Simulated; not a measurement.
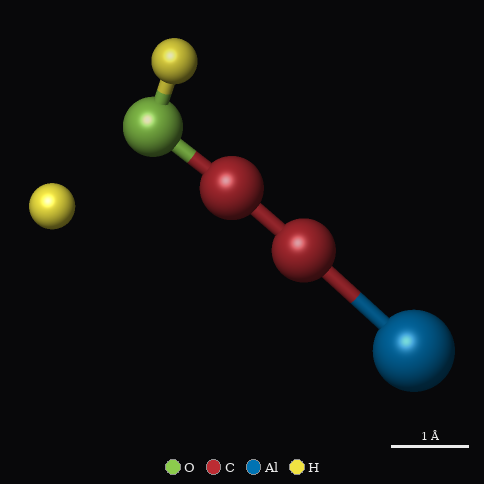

Simulated data, not a measurement (program: the program).

A ball-and-stick model of a molecule. Every bond is drawn as one stick, whatever its order.

The species is neutral and a spin doublet.

Count the atoms of each element.

Answer. C₂H₂AlO, 6 atoms: 2 carbon, 2 hydrogen, 1 aluminium and 1 oxygen. Judged by distances it falls into 2 fragments: C2HAlO, H.

What is the point group of this geometry?

Answer. C1.

How many bonds of each kind are drawn?

Answer. 1 C–O, 1 C–Al, 1 C–C, 1 O–H. Sticks follow a distance rule.

Timing: the run behind this (6 atoms in its input) took 29 s of wall time on 2 threads of Arm Neoverse V2. The host was shared, and the program was a development build.
